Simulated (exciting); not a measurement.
# Electron–core-hole interaction in the Lu L₃ spectrum of LuTlO2

How far do the exchange and direct terms reshape the Lu L₃ edge of LuTlO2?

Calculated with exciting sodium; X-ray absorption, core-level Bethe-Salpeter equation, exchange and statically screened direct term, Tamm-Dancoff, all-electron LAPW+lo LDA.

**1. Starting point**

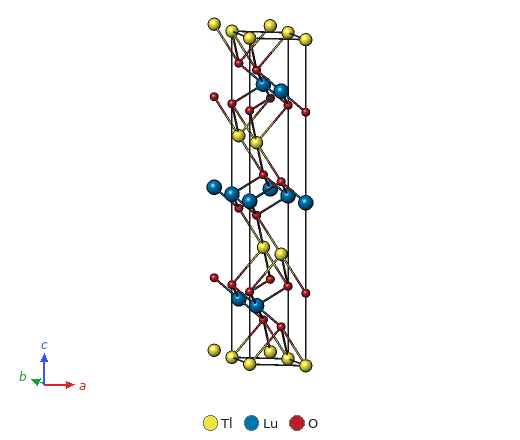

The starting structure, seen slightly off an axis (thallium yellow, lutetium blue, oxygen red). 1×2×1 cells are drawn. This picture shows the conventional cell, with its axes. Bonds to atoms that aren't drawn are left out. Some periodic images of atoms are drawn too.

As a file:

```xyz
4
Lattice="1.7030 0.9832 6.5062 -1.7030 0.9832 6.5062 0.0000 -1.9664 6.5062" Properties=species:S:1:pos:R:3 pbc="T T T"
Tl    0.0000    0.0000    0.0000
Lu    0.0000    0.0000    9.7592
O     0.0000    0.0000    4.3416
O     0.0000    0.0000   15.1769
```

Differences between curves are given as r.m.s. difference over r.m.s. height.

**2. The self-consistent potential**

The species files are the program's own, with muffin-tin radii set in the input.

File input.xml:

```
<input>
  <title>LuTlO2</title>
  <structure speciespath="." autormt="false" epslat="1.0e-5">
    <crystal>
      <basevect>3.2181884881 1.8580219899 12.2948707203</basevect>
      <basevect>-3.2181884881 1.8580219899 12.2948707203</basevect>
      <basevect>0.0000000000 -3.7160439798 12.2948707203</basevect>
    </crystal>
    <species speciesfile="Tl.xml" rmt="2.300">
      <atom coord="0.0000000000 0.0000000000 0.0000000000"/>
    </species>
    <species speciesfile="Lu.xml" rmt="2.240">
      <atom coord="0.5000000000 0.5000000000 0.5000000000"/>
    </species>
    <species speciesfile="O.xml" rmt="1.880">
      <atom coord="0.2224370000 0.2224370000 0.2224370000"/>
      <atom coord="0.7775630000 0.7775630000 0.7775630000"/>
    </species>
  </structure>
  <groundstate do="fromscratch" xctype="LDA_PW" ngridk="4 4 4" rgkmax="7" gmaxvr="14" nempty="8" swidth="0.001" maxscl="100" epsengy="1e-5"/>
</input>
```

Run with:

```sh
OMP_NUM_THREADS=1 mpirun -n 4 exciting
```

Log:

```text
EXCITING SODIUM started
********************************************************************************
* Ground-state run starting from atomic densities                              *
********************************************************************************
+ Starting initialization                                                      +
 Lattice vectors (cartesian) :
      3.2181884881      1.8580219899     12.2948707203
     -3.2181884881      1.8580219899     12.2948707203
      0.0000000000     -3.7160439798     12.2948707203
 Reciprocal lattice vectors (cartesian) :
      0.9761990838      0.5636088038      0.1703470618
     -0.9761990838      0.5636088038      0.1703470618
      0.0000000000     -1.1272176076      0.1703470618
 Unit cell volume                           :     441.1004933257
 Brillouin zone volume                      :       0.5623439946
 Species :    1 (Tl)
     parameters loaded from                 :    Tl.xml
     name                                   :    thallium
     nuclear charge                         :     -81.00000000
     electronic charge                      :      81.00000000
     atomic mass                            :  372567.96410000
     muffin-tin radius                      :       2.30000000
     # of radial points in muffin-tin       :     600
     atomic positions (lattice) :
       1 :   0.00000000  0.00000000  0.00000000
 Species :    2 (Lu)
     parameters loaded from                 :    Lu.xml
     name                                   :    lutetium
     nuclear charge                         :     -71.00000000
     electronic charge                      :      71.00000000
     atomic mass                            :  318945.32950000
     muffin-tin radius                      :       2.24000000
     # of radial points in muffin-tin       :     600
     atomic positions (lattice) :
       1 :   0.50000000  0.50000000  0.50000000
 Species :    3 (O)
     parameters loaded from                 :    O.xml
     name                                   :    oxygen
     nuclear charge                         :      -8.00000000
     electronic charge                      :       8.00000000
     atomic mass                            :   29165.12203000
     muffin-tin radius                      :       1.88000000
     # of radial points in muffin-tin       :     250
     atomic positions (lattice) :
       1 :   0.22243700  0.22243700  0.22243700
       2 :   0.77756300  0.77756300  0.77756300
 Total number of atoms per unit cell        :       4
 Spin treatment                             :    spin-unpolarised
 Number of Bravais lattice symmetries       :      12
 Number of crystal symmetries               :      12
 k-point grid                               :       4    4    4
 Total number of k-points                   :      13
 k-point set is reduced with crystal symmetries
 R^MT_min * |G+k|_max (rgkmax)              :       7.00000000
 Species with R^MT_min                      :       3 (O)
 Maximum |G+k| for APW functions            :       3.72340426
 Maximum |G| for potential and density      :      14.00000000
 G-vector grid sizes                        :      60    60    60
 Total number of G-vectors                  :   20431
 Maximum angular momentum used for
     APW functions                          :       8
     computing H and O matrix elements      :       8
     potential and density                  :       8
     inner part of muffin-tin               :       2
 Total nuclear charge                       :    -168.00000000
 Total electronic charge                    :     168.00000000
 Total core charge                          :     112.00000000
 Total valence charge                       :      56.00000000
 Number of empty states                     :       8
 Total number of valence states             :      37
 Maximum Hamiltonian size                   :     444
 Maximum number of plane-waves              :     399
 Total number of local-orbitals             :      45
 Exchange-correlation type                  :       3
     Perdew-Wang, Phys. Rev. B 45, 13244 (1992)
 Smearing scheme                            :    Gaussian
 Smearing width                             :       0.00100000
 Using multisecant Broyden potential mixing
+ Ending initialization                                                        +
********************************************************************************
* Groundstate module started                                                   *
********************************************************************************
 Output level for this task is set to normal
+ Self-consistent loop started                                                 +
 Density and potential initialised from atomic data
+ SCF iteration number :    1                                                  +
 Total energy                               :    -34974.24293543
 _______________________________________________________________
 Fermi energy                               :         0.22751818
 Kinetic energy                             :     39904.91430722
 Coulomb energy                             :    -74198.34626189
 Exchange energy                            :      -663.85039828
 Correlation energy                         :       -16.96058248
 DOS at Fermi energy (states/Ha/cell)       :         0.00000000
 Electron charges :
     core                                   :       112.00000000
     core leakage                           :         0.00077692
     valence                                :        56.00000000
     interstitial                           :         4.95383443
     charge in muffin-tin spheres :
                  atom     1    Tl          :        78.12516316
                  atom     2    Lu          :        67.94105826
                  atom     3     O          :         8.48997207
                  atom     4     O          :         8.48997207
     total charge in muffin-tins            :       163.04616557
     total charge                           :       168.00000000
 Estimated fundamental gap                  :         0.09643735
        valence-band maximum at    3      0.5000  0.0000  0.0000
     conduction-band minimum at   13      0.5000  0.5000  0.5000
[... further iterations ...]
| Convergence targets achieved. Performing final SCF iteration                 +
 Total energy                               :    -34999.70389602
 _______________________________________________________________
 Fermi energy                               :         0.22334455
 Kinetic energy                             :     39884.28246535
 Coulomb energy                             :    -74203.52245515
 Exchange energy                            :      -663.52540118
 Correlation energy                         :       -16.93850504
 DOS at Fermi energy (states/Ha/cell)       :         0.00000000
 Electron charges :
     core                                   :       112.00000000
     core leakage                           :         0.00075869
     valence                                :        56.00000000
     interstitial                           :         5.75730823
     charge in muffin-tin spheres :
                  atom     1    Tl          :        78.35704650
                  atom     2    Lu          :        68.18338787
                  atom     3     O          :         7.85112870
                  atom     4     O          :         7.85112870
     total charge in muffin-tins            :       162.24269177
     total charge                           :       168.00000000
 Estimated fundamental gap                  :         0.03555215
        valence-band maximum at   13      0.5000  0.5000  0.5000
     conduction-band minimum at    7      0.5000  0.5000  0.0000
+ Self-consistent loop stopped                                                 +
 STATE.OUT is written
********************************************************************************
* Groundstate module stopped                                                   *
********************************************************************************
 Total time spent (seconds)                 :        72.23
- CAUTION! Warnings have been written in file WARNING.OUT !                    -
| EXCITING SODIUM stopped                                                      =
```

Wall time 74 s (4 MPI ranks of Intel Xeon at 2.70GHz, shared host).

The warnings file holds hints only, no warning.

The mesh shows a gap of 0.97 eV. Core levels (Dirac, from the valence top):

| atom | level | energy (eV) |
| --- | --- | --- |
| Lu | 3s1/2 | -2425.5 |
| Lu | 3p1/2 | -2210.1 |
| Lu | 3p3/2 | -1972.0 |
| Lu | 3d3/2 | -1605.5 |
| Lu | 3d5/2 | -1553.4 |
| Lu | 4s1/2 | -476.3 |
| Lu | 4p1/2 | -388.6 |
| Lu | 4p3/2 | -334.2 |
| Lu | 4d3/2 | -189.9 |
| Lu | 4d5/2 | -180.0 |

**3. A richer basis for the empty states**

Each species file gets more local orbitals, built from u and its energy derivative at 0.15 Ha and u at 0.9 Ha.

input.xml is that of step 2.

File SPECIES.xml, added lines:

```
<lo l="L">  <!-- L = 0, 1, 2, and 3 from Cs on -->
  <wf matchingOrder="0" trialEnergy="0.1500" searchE="false"/>
  <wf matchingOrder="1" trialEnergy="0.1500" searchE="false"/>
  <wf matchingOrder="0" trialEnergy="0.9000" searchE="false"/>
</lo>
```

Run with:

```sh
OMP_NUM_THREADS=1 mpirun -n 4 exciting
```

Log:

```text
EXCITING SODIUM started
********************************************************************************
* Ground-state run starting from atomic densities                              *
********************************************************************************
+ Starting initialization                                                      +
[... lattice and species ...]
 Spin treatment                             :    spin-unpolarised
 Number of Bravais lattice symmetries       :      12
[...]
+ Self-consistent loop stopped                                                 +
 STATE.OUT is written
********************************************************************************
* Groundstate module stopped                                                   *
********************************************************************************
 Total time spent (seconds)                 :        76.00
- CAUTION! Warnings have been written in file WARNING.OUT !                    -
| EXCITING SODIUM stopped                                                      =
[key lines of the parts left out:]
Total energy                               :    -34999.70554693
Fermi energy                               :         0.22356214
```

It took 78 s on 4 MPI ranks.

Against the first ground state the total energy moves by -11 meV an atom and the gap by -0.01 eV.

(Part 1 of 3 ends here.)

[Banner, clock and machine lines of the logs are left out without a mark of their own.]

[Logs are printed without paths, hosts, clocks, repeated set-up lines and the standing remarks that a program may print on its own settings, such as how far it seeks lower states.]

[Hosts, paths, dates, database ids (printed as entryN), source tags and the programs' standing remarks are cut or masked in the printed files.]
